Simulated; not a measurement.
# Indium, diamond: r²SCAN0 after r²SCAN

Aim: see what exact exchange does to the levels, and what it costs. Spin polarisation is left out. The cell comes from an earlier r²SCAN relaxation. Exact exchange is dear, so the k-mesh is coarse, and r²SCAN is run on the same mesh for comparison.

Computed with an electronic-structure code (DFT, plane waves (500 eV) with PBE-made PAW files, scalar-relativistic; functionals as named at each step, unless a step says otherwise).

## Step 1: Starting point

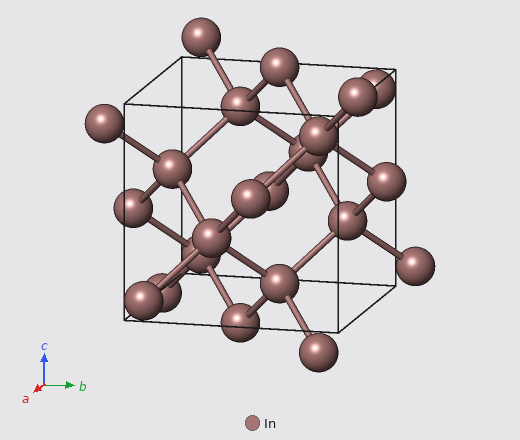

Start, viewed slightly off an axis; indium brown. The conventional cell is drawn; the run uses a primitive one. Any atoms on the faces are drawn again on the opposite ones, and bonded neighbours outside are added.

As a file:

```cif
data_structure
_symmetry_space_group_name_H-M 'P 1'
_symmetry_Int_Tables_number 1
_cell_length_a 4.6755
_cell_length_b 4.6755
_cell_length_c 4.6755
_cell_angle_alpha 60.000
_cell_angle_beta 60.000
_cell_angle_gamma 60.000
_cell_volume 72.27
loop_
_atom_site_label
_atom_site_type_symbol
_atom_site_fract_x
_atom_site_fract_y
_atom_site_fract_z
_atom_site_occupancy
In1 In 0.12500 0.12500 0.12500 1
In2 In 0.87500 0.87500 0.87500 1
```

## Step 2: r²SCAN, coarse mesh

The run with r²SCAN.

Contents of input.yaml:

```yaml
crystal:
  lattice:
    - [0.0, 3.306094671, 3.306094671]
    - [3.306094671, 0.0, 3.306094671]
    - [3.306094671, 3.306094671, 0.0]
  atoms:
    - { symbol: In, position: [0.125, 0.125, 0.125] }
    - { symbol: In, position: [0.875, 0.875, 0.875] }
hamiltonian:
  xc: r2scan
  pseudopotentials:
    kind: paw
    paw:
      In: "pseudopotentials/In.paw"
basis:
  ecutwfc: 500
  fft_grid_basis: typed
kpoints:
  mp_grid: { grid: [4, 4, 4], shift: [0, 0, 0] }
magnetization:
  spin_polarized: false
scf:
  occupations: { method: fermi_dirac, width: 0.1 }
```

Command:

```sh
> dft run input.yaml --threads 4 --pin off --max-ram 8192MiB --backend cpu --events-out ev --progress --plain --runs-dir out
```

Standard output (excerpt; [...] marks lines left out):

```text
Warning: RAYON_NUM_THREADS=4 ignored (pool sized by the plan → 4); use --threads N
[...]
Pseudopotentials: kind: paw
Pseudopotential: In, paw, valence charge 13, recommended cutoff 500 eV (meta_gga), <dir>
Functional definition: r2SCAN
[...]
Crystal: 2 atoms, lattice volume = 72.273 Å³
Basis set: ecut = 500 eV, 1837 PW (Γ), exchange–correlation on 144×144×144 points (64 copies of the dense FFT grid, shifted against one another)
Bands: 17, of which v1, the nominal top of the filled ones, is band 13 counted from 1 (12 counted from 0)
Symmetry: 48 space group operations
Space group: Fd-3m (ITA 227), of the structure as read, at distance tolerance 4.2e-5 Å
k-points: 8 of 64
[...]
SCF iter   1: F=—  HF=-11223.246893 eV  |F-HF|=—  |Δ(HF+E_count)|=         —  Δρ=6.52e-3  dr2=1.84e-2  dr2_τ=5.05e-3  ethr=1.77e-3  ⟨swp⟩=5.9  Hψ=735  notcnv=0
[...]
SCF iter   6: F=-11223.244804 eV  HF=-11223.244804 eV  |F-HF|=6.50e-9  |Δ(HF+E_count)|=   1.24e-7  Δρ=2.41e-6  dr2=1.79e-9  dr2_τ=1.37e-10  ethr=3.85e-10  ⟨swp⟩=2.2  Hψ=272  notcnv=0
[...]
SCF converged after 6 iterations
Free energy (F): -11223.244804 eV
[...]
E sigma→0 (E₀):  -11223.216639 eV
Entropy (-TS):   -0.056330 eV (-28.165 meV/atom)
Fermi energy:    5.957112 eV
[...]
```

It took 0.74 s on 4 threads of Arm Neoverse V1, shared host; peak memory 0.39 GiB.

## Step 3: r²SCAN0 on the coarse mesh

The run with r²SCAN0.

Changes to input.yaml since step 2:

```diff
@@ -9,3 +9,3 @@
 hamiltonian:
-  xc: r2scan
+  xc: r2scan0
   pseudopotentials:
```

Command:

```sh
> dft run input.yaml --threads 4 --pin off --max-ram 8192MiB --backend cpu --events-out ev --progress --plain --runs-dir out
```

Standard output (excerpt; [...] marks lines left out):

```text
Warning: RAYON_NUM_THREADS=4 ignored (pool sized by the plan → 4); use --threads N
[...]
[... 2 set-up lines as earlier in the session ...]
Functional definition: r2SCAN0
[...]
Crystal: 2 atoms, lattice volume = 72.273 Å³
Basis set: ecut = 500 eV, 1837 PW (Γ), exchange–correlation on 144×144×144 points (64 copies of the dense FFT grid, shifted against one another)
Bands: 17, of which v1, the nominal top of the filled ones, is band 13 counted from 1 (12 counted from 0)
[... 2 set-up lines as earlier in the session ...]
k-points: 8 of 64
[...]
SCF iter   1: F=—  HF=-11223.245258 eV  |F-HF|=—  |Δ(HF+E_count)|=         —  Δρ=6.58e-3  dr2=1.87e-2  dr2_τ=4.80e-3  ethr=1.77e-3  ⟨swp⟩=8.5  Hψ=650  notcnv=0
[...]
Frozen-core exchange: fock
[...]
hybrid outer 2: dexx = +2.016e-7 eV, tail = 2.03e-8 eV, Δε = 2.03e-3 eV (about 1.35e-4 eV left of the loop's levels)
hybrid SCF converged: 2 outer / 10 inner (+9 warm-up), last move |dexx| = 2.02e-7 eV, tail = 2.03e-8 eV
Stability not checked: this state was not tested for a lower state beside it, because the functional holds exact exchange (a hybrid, or Hartree-Fock), whose exchange loop this test does not read (fock_operator; see scf.lower_state_search)
Free energy (F): -11222.652999 eV
Frozen-core exchange: fock
[...]
E sigma→0 (E₀):  -11222.626849 eV
Entropy (-TS):   -0.052299 eV (-26.150 meV/atom)
Fermi energy:    5.927706 eV
[...]
--- Band table (eV; the first three rows and the last of 8) ---
  k-point 0: bands = ["-11.7378", "-11.7378", "-11.7378", "-11.6668", "-11.6668", "-11.1958", "-11.1958", "-11.1958", "-11.1399", "-11.1399", "-4.0501", "8.8610", "8.8610", "8.8610", "9.3401"]
[...]
  guard bands above this table: 2 of the run's 17 bands. The solve was not asked for them (output.publish_guard_bands: true or output.eigenvalues: true publishes all)
```

It took 6.2 s on 4 threads of Arm Neoverse V1, shared host; peak memory 1 GiB.

## Step 4: The functionals compared

```
functional               gap on the mesh  Fermi energy (eV)  SCF cycles  exchange loops  CPU time
    r²SCAN  none (levels filled in part)              5.957           6               -     2.3 s
   r²SCAN0  none (levels filled in part)              5.928          19               2      20 s
```

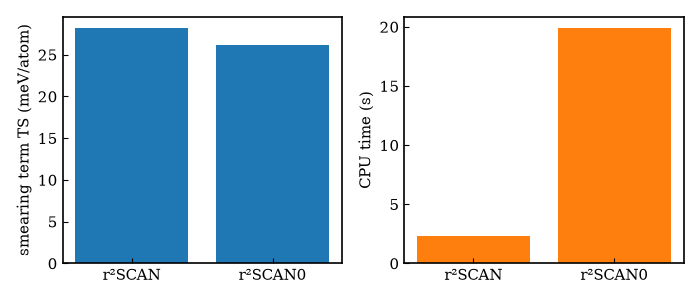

Smearing term and CPU time by functional.

## Step 5: Results

| quantity | value |
| --- | --- |
| r²SCAN: gap | none (levels filled in part) |
| r²SCAN0: gap | none (levels filled in part) |
| r²SCAN0: SCF cycles, exchange loops | 19, 2 |
| r²SCAN0: CPU time over that of r²SCAN | 8.7 |
| r²SCAN0: relative to body-centred tetragonal | +348 meV/atom |

What this shows: Both r²SCAN and r²SCAN0 leave levels filled in part. The hybrid took 8.7 times as much CPU time as r²SCAN on the same settings. r²SCAN0 needed 2 outer loops of the exchange operator. To compare with dense-mesh energies, the change of r²SCAN from this mesh and smearing to its dense run (+77.6 meV/atom, from a run not shown) is added. Under r²SCAN0 it lies 348 meV/atom above body-centred tetragonal (computed apart in the same way); on such meshes a few tens of meV are uncertain for metals. Absolute energies differ from functional to functional, by eV per atom at times, and say nothing by themselves.
